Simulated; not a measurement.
## Geometry relaxation of Ge

- system: Ge (slab, 4 atoms in the cell)
- method: DFT, PBE, dispersion d3bj, plane waves, PAW, PAW set soft_1

The run did not end well. The input holds or restrains some coordinates. Forces given for the steps count only the free coordinates.

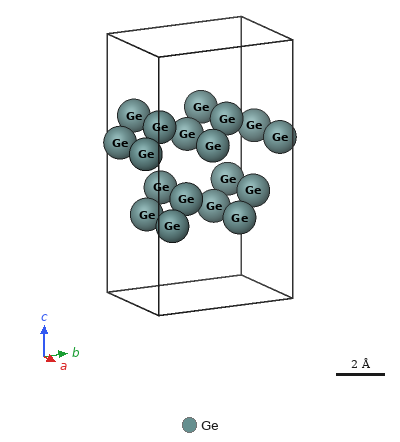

Figure 1. The structure as given in the input (spheres-only view of the 2 × 2 repeat of the cell, with the vacuum cut short, seen slightly off an axis). An atom can appear more than once, as a periodic image.

Input
```yaml
crystal:
  lattice:
    - [4.022689546, 0.0, 0.0]
    - [-2.011344773, 3.4837513384, 0.0]
    - [0.0, 0.0, 18.8685220369]
  atoms:
    - { symbol: Ge, position: [0.3333333333, 0.6666666667, 0.2841164236] }
    - { symbol: Ge, position: [0.6666666667, 0.3333333333, 0.2384924474] }
    - { symbol: Ge, position: [0.1666666667, 1.3333333333, 0.4476247693] }
    - { symbol: Ge, position: [0.5, 1.0, 0.4020041653] }
basis:
  ecutwfc: 420
kpoints:
  mp_grid: { grid: [9, 9, 1] }
hamiltonian:
  xc: pbe
  pseudopotentials: { kind: paw, paw: { folder: soft_1 } }
  dispersion: d3bj
scf:
  occupations: { method: methfessel_paxton, width: 5.0 }
  max_iter: 75
output:
  forces: true
  eigenvalues: true
relax:
  adjacent_minimum: "off"
  f_tol: 0.003
  max_steps: 20
  constraints: [{ site: 1 }, { sites: [0, 2, 3], fix: xy }]
efield:
  axis: 3
  dipole_correction: true
  ramp_width: 0.04
```

Machine: 1 thread of Arm Neoverse V2, 24 GiB of memory available, shared host.

Run as:
```bash
dft run input.yaml --threads 1 --pin off --max-ram 3072MiB --backend cpu --events-out ev --progress --plain --runs-dir out
```

What the program printed
```
The last accepted step is kept in [file] (removed where the run ends without a failure and the disk answers)
band count auto-derived: 115 (N_el = 56.0; filled up to band 28; 34 by the electrons, moments and atoms)
Engine: dft, aarch64-unknown-linux-gnu
Pseudopotentials: kind: paw
Pseudopotential: Ge, paw, valence charge 14, recommended cutoff 420 eV (normal), [file]
Functional definition: PBE
  parameter kappa = 0.804
  parameter beta = 0.06672455060314922
  exchange = pbe_x(kappa = kappa, mu = beta*pi^2/3)
  correlation = pbe_c(beta = beta)
Crystal: 4 atoms, lattice volume = 264.424 Å³
Basis set: ecut = 420 eV, 5223 PW (Γ), exchange–correlation on 54×54×256 points (8 copies of the dense FFT grid, shifted against one another)
Bands: 115, of which v1, the nominal top of the filled ones, is band 28 counted from 1 (27 counted from 0)
Symmetry: 2 space group operations
k-points: 25 of 81 (time reversal used)
Non-local potential: Ge, projectors of the file, l = 0: 2, l = 1: 2, l = 2: 3, l = 3: 1
PAW form: soft (Blöchl's): semilocal exchange-correlation on the pseudo side does not see the compensation charge
PAW one-centre angular grid: Ge, 590 points (default); XC on 64 Gauss nodes
Initial density: superposition of atomic densities (neutral atoms: chi_scale 0, normalization atom)
Initial wavefunctions: pseudopotential atomic-orbital guess
Functional: x = pbe(κ = 0.804, μ = 0.2195149727645171), c = pbe(β = 0.06672455060314922)
SCF iter   1: F=—  HF=-17178.654345 eV  |F-HF|=—  |Δ(HF+E_count)|=         —  Δρ=1.46e-2  dr2=2.01e0  ethr=3.10e-3  p=0.000 e·Å  D=3.99e-7 V/Å  ΔV_dip=-0.00 eV  dr2_dipole=5.11e-10  V_vac-E_F(+/−)=5.43/5.43 eV  ⟨swp⟩=8.8  Hψ=15756  notcnv=0
efield: sawtooth ramp at fractional position 0.8231 (placed from the atoms, in the widest stretch of the axis that holds none; the zero of the levels goes with the place), width 0.0400; the density the first Hamiltonian is built on has a dipole p = 0.000 e·Å; the dipole correction subtracts the counter field D = 3.99e-7 V/Å, which shifts the + side's vacuum level by -0.00 eV against the − side's; the planar-averaged density in the ramp window peaks in size at 9.0e-7 e/Å³
preconditioner: auto → LDOS  [metal: Δε(μ)=0.170 eV  Ē_g=36.282 eV  σ=5.000 eV  W_gap=0.03  n_scr=54 (ndim 8)  ℏωp=17.1 eV  f_vac=0.599  D(μ)=1.88/eV (n_scr^D=6)  β→1.0]
SCF iter   2: F=—  HF=-17216.043448 eV  |F-HF|=—  |Δ(HF+E_count)|=    3.74e1  S|Δr|=    0.00e0  Δρ=1.83e-2  dr2=4.72e1  ethr=3.10e-3  p=-0.432 e·Å  D=-2.96e-1 V/Å  ΔV_dip=5.58 eV  dr2_dipole=1.64e-1  V_vac-E_F(+/−)=57.21/52.19 eV  ⟨swp⟩=9.8  Hψ=22707  notcnv=0  defer=23  recentre
SCF iter   3: F=—  HF=-17178.174465 eV  |F-HF|=—  |Δ(HF+E_count)|=    3.79e1  S|Δr|=    0.00e0  Δρ=8.61e-3  dr2=2.08e0  ethr=3.10e-3  p=0.023 e·Å  D=1.59e-2 V/Å  ΔV_dip=-0.30 eV  dr2_dipole=3.79e-2  V_vac-E_F(+/−)=-0.16/0.10 eV  ⟨swp⟩=3.9  Hψ=13017  notcnv=0  defer=374
SCF iter   4: F=—  HF=-17178.164388 eV  |F-HF|=—  |Δ(HF+E_count)|=   1.01e-2  S|Δr|=    0.00e0  Δρ=1.01e-2  dr2=9.68e-1  ethr=3.10e-3  p=0.005 e·Å  D=3.32e-3 V/Å  ΔV_dip=-0.06 eV  dr2_dipole=6.02e-5  V_vac-E_F(+/−)=2.95/3.00 eV  ⟨swp⟩=2.9  Hψ=10715  notcnv=0  defer=51
SCF iter   5: F=—  HF=-17178.017491 eV  |F-HF|=—  |Δ(HF+E_count)|=   1.47e-1  S|Δr|=    0.00e0  Δρ=5.54e-3  dr2=4.65e-1  ethr=1.73e-3  p=0.012 e·Å  D=7.96e-3 V/Å  ΔV_dip=-0.15 eV  dr2_dipole=5.23e-3  V_vac-E_F(+/−)=0.51/0.63 eV  ⟨swp⟩=1.1  Hψ=3228  notcnv=0  defer=50
SCF iter   6: F=—  HF=-17179.109721 eV  |F-HF|=—  |Δ(HF+E_count)|=    1.09e0  S|Δr|=    0.00e0  Δρ=9.30e-3  dr2=1.49e1  ethr=8.30e-4  p=0.029 e·Å  D=1.96e-2 V/Å  ΔV_dip=-0.37 eV  dr2_dipole=1.52e-1  V_vac-E_F(+/−)=-1.50/-1.18 eV  ⟨swp⟩=2.5  Hψ=8734  notcnv=0  defer=13  recentre
SCF iter   7: F=—  HF=-17178.097847 eV  |F-HF|=—  |Δ(HF+E_count)|=    1.01e0  S|Δr|=    0.00e0  Δρ=2.92e-3  dr2=1.20e0  ethr=8.30e-4  p=0.007 e·Å  D=4.45e-3 V/Å  ΔV_dip=-0.08 eV  dr2_dipole=2.22e-3  V_vac-E_F(+/−)=0.22/0.27 eV  ⟨swp⟩=1.1  Hψ=3195  notcnv=0  defer=10
SCF iter   8: F=—  HF=-17178.076283 eV  |F-HF|=—  |Δ(HF+E_count)|=   2.16e-2  S|Δr|=    0.00e0  Δρ=1.92e-3  dr2=5.02e-1  ethr=8.30e-4  p=-0.018 e·Å  D=-1.25e-2 V/Å  ΔV_dip=0.24 eV  dr2_dipole=7.07e-4  V_vac-E_F(+/−)=3.38/3.16 eV  ⟨swp⟩=1.2  Hψ=4062  notcnv=0  defer=2
SCF iter   9: F=—  HF=-17178.038962 eV  |F-HF|=—  |Δ(HF+E_count)|=   3.73e-2  S|Δr|=    0.00e0  Δρ=1.57e-3  dr2=3.72e-1  ethr=8.30e-4  p=-0.019 e·Å  D=-1.31e-2 V/Å  ΔV_dip=0.25 eV  dr2_dipole=9.40e-4  V_vac-E_F(+/−)=3.04/2.79 eV  ⟨swp⟩=1.0  Hψ=2926  notcnv=0  defer=2
SCF iter  10: F=—  HF=-17178.008282 eV  |F-HF|=—  |Δ(HF+E_count)|=   3.07e-2  S|Δr|=    0.00e0  Δρ=1.07e-3  dr2=1.98e-1  ethr=6.64e-4  p=-0.017 e·Å  D=-1.17e-2 V/Å  ΔV_dip=0.22 eV  dr2_dipole=1.52e-3  V_vac-E_F(+/−)=2.33/2.11 eV  ⟨swp⟩=1.0  Hψ=3126  notcnv=0  defer=2
SCF iter  11: F=—  HF=-17177.981601 eV  |F-HF|=—  |Δ(HF+E_count)|=   2.67e-2  S|Δr|=    0.00e0  Δρ=7.33e-4  dr2=9.71e-2  ethr=3.53e-4  p=-0.015 e·Å  D=-1.01e-2 V/Å  ΔV_dip=0.19 eV  dr2_dipole=1.43e-3  V_vac-E_F(+/−)=2.02/1.83 eV  ⟨swp⟩=1.0  Hψ=2979  notcnv=0  defer=2
SCF iter  12: F=—  HF=-17177.972902 eV  |F-HF|=—  |Δ(HF+E_count)|=   8.70e-3  S|Δr|=    0.00e0  Δρ=5.75e-4  dr2=6.05e-2  ethr=1.73e-4  p=-0.011 e·Å  D=-7.32e-3 V/Å  ΔV_dip=0.14 eV  dr2_dipole=8.31e-4  V_vac-E_F(+/−)=1.86/1.72 eV  ⟨swp⟩=1.0  Hψ=3206  notcnv=0  defer=1
SCF iter  13: F=—  HF=-17177.961288 eV  |F-HF|=—  |Δ(HF+E_count)|=   1.16e-2  S|Δr|=    0.00e0  Δρ=1.82e-4  dr2=5.92e-3  ethr=1.08e-4  p=-0.001 e·Å  D=-4.12e-4 V/Å  ΔV_dip=0.01 eV  dr2_dipole=2.98e-6  V_vac-E_F(+/−)=1.50/1.48 eV  ⟨swp⟩=1.0  Hψ=2981  notcnv=0  defer=1
SCF iter  14: F=—  HF=-17177.960222 eV  |F-HF|=—  |Δ(HF+E_count)|=   1.07e-3  S|Δr|=    0.00e0  Δρ=3.44e-5  dr2=3.04e-5  ethr=1.06e-5  p=0.001 e·Å  D=6.22e-4 V/Å  ΔV_dip=-0.01 eV  dr2_dipole=9.93e-6  V_vac-E_F(+/−)=1.38/1.38 eV  ⟨swp⟩=1.0  Hψ=3018  notcnv=0  defer=1
SCF iter  15: F=—  HF=-17177.960199 eV  |F-HF|=—  |Δ(HF+E_count)|=   2.21e-5  S|Δr|=    0.00e0  Δρ=2.48e-5  dr2=7.08e-5  ethr=5.43e-8  p=0.001 e·Å  D=4.89e-4 V/Å  ΔV_dip=-0.01 eV  dr2_dipole=5.12e-6  V_vac-E_F(+/−)=1.36/1.36 eV  ⟨swp⟩=2.4  Hψ=4826  notcnv=0
SCF iter  16: F=—  HF=-17177.960203 eV  |F-HF|=—  |Δ(HF+E_count)|=   3.32e-6  S|Δr|=    0.00e0  Δρ=2.29e-5  dr2=9.03e-5  ethr=5.43e-8  p=-0.000 e·Å  D=-2.12e-4 V/Å  ΔV_dip=0.00 eV  dr2_dipole=1.87e-6  V_vac-E_F(+/−)=1.40/1.38 eV  ⟨swp⟩=1.0  Hψ=3001  notcnv=0
SCF iter  17: F=—  HF=-17177.960189 eV  |F-HF|=—  |Δ(HF+E_count)|=   1.35e-5  S|Δr|=    0.00e0  Δρ=9.44e-6  dr2=1.55e-5  ethr=5.43e-8  p=-0.000 e·Å  D=-6.12e-5 V/Å  ΔV_dip=0.00 eV  dr2_dipole=1.83e-7  V_vac-E_F(+/−)=1.39/1.37 eV  ⟨swp⟩=1.0  Hψ=2983  notcnv=0
iter 18 did not close the SCF: its close was put off until two iterations running show no level that it waits for move by more than its bar (scf_convergence_deferred on its scf_iter line)
SCF iter  18: F=-17177.960187 eV  HF=-17177.960187 eV  |F-HF|=3.29e-8  |Δ(HF+E_count)|=   2.74e-6  S|Δr|=    0.00e0  Δρ=7.00e-7  dr2=2.35e-8  ethr=4.02e-10  p=0.000 e·Å  D=3.34e-5 V/Å  ΔV_dip=-0.00 eV  dr2_dipole=1.12e-8  V_vac-E_F(+/−)=1.38/1.37 eV  ⟨swp⟩=16.3  Hψ=17415  notcnv=0
iter 19 did not close the SCF: its close was put off until two iterations running show no level that it waits for move by more than its bar (scf_convergence_deferred on its scf_iter line)
SCF iter  19: F=-17177.960187 eV  HF=-17177.960187 eV  |F-HF|=5.38e-9  |Δ(HF+E_count)|=   4.84e-9  S|Δr|=    0.00e0  Δρ=3.10e-7  dr2=5.57e-9  ethr=4.20e-11  p=0.000 e·Å  D=9.89e-6 V/Å  ΔV_dip=-0.00 eV  dr2_dipole=1.07e-10  V_vac-E_F(+/−)=1.38/1.37 eV  ⟨swp⟩=1.0  Hψ=5951  notcnv=0
```

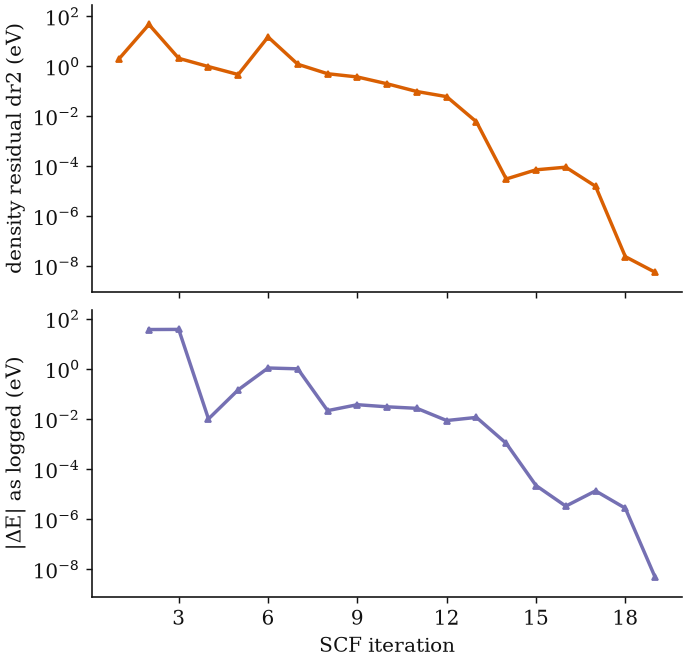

Figure 2. Convergence of the self-consistent field: density residual dr2 and size of the energy change against the SCF iteration. The run ended after 19 iterations.

Outcome

| quantity | value |
| --- | --- |
| outcome | stopped at the time limit |
| wall time | 2.8 min |
| peak memory | 0.89 GiB |

What went wrong

A setting was made wrong on purpose: a smearing of electronvolts (`scf.occupations`). So wide a smearing fills empty bands and washes out gaps and moments. The run was cut off by its time limit, so the output is incomplete.
